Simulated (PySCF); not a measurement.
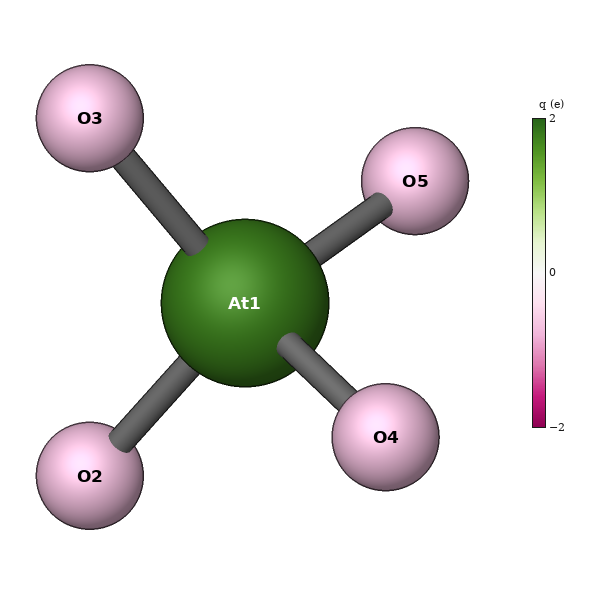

Atoms are coloured by their atomic polar tensor charges. State: charge −1, singlet. Computed geometry: PBE0/def2-SVPD with core potentials optimisation. Properties computed with RKS-based PBE0, At def2-SVPD with ECP60, O def2-SVPD; scalar-relativistic core potentials; density fitting (PySCF 2.14.0).

Give the atomic polar tensor charges atom by atom.

```
atom  value (e)
 At1       1.77
  O2      −0.69
  O3      −0.69
  O4      −0.69
  O5      −0.69
```

Run time: the PySCF run behind this (5 atoms in its input) took 34 s of wall time on 2 threads of Intel Xeon 6975P-C (Granite Rapids). The host was shared with other jobs.
